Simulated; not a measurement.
# Layer-resolved density of states of Na/Cu(100)

The density of states of Na/Cu(100), projected onto the atoms of each layer (PBE, 6 × 6 k-points in the plane). Symbols along the top name the layers, the dashed line is the Fermi level. The brightest or darkest 1 % of values share one colour.

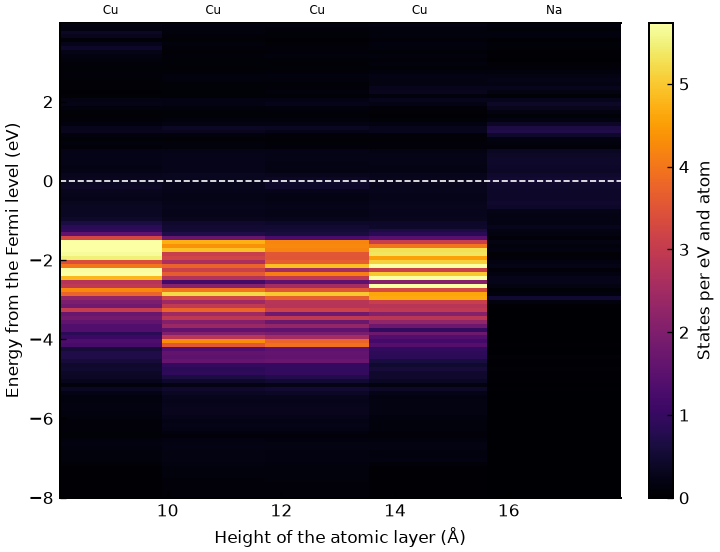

Within 1 eV of the Fermi level the Na layer at 16.8 Å has the most states, 0.36 per eV and atom, and the Cu layers at 10.8, 12.6 and 14.4 Å the fewest, 0.25. There is one Na atom to 13.0 Å² of surface. Na sits on the upper face alone, in hollows; whether it would rather sit elsewhere isn't told here. The lower face is bare.

Values given without a source come from calculations.

Run time: 3.8 min on 4 threads of Arm Neoverse V1, shared host (relaxation of atoms and DOS, PBE, NaCu8, 18 atoms, k-mesh 6×6×1, cutoff 420 eV).
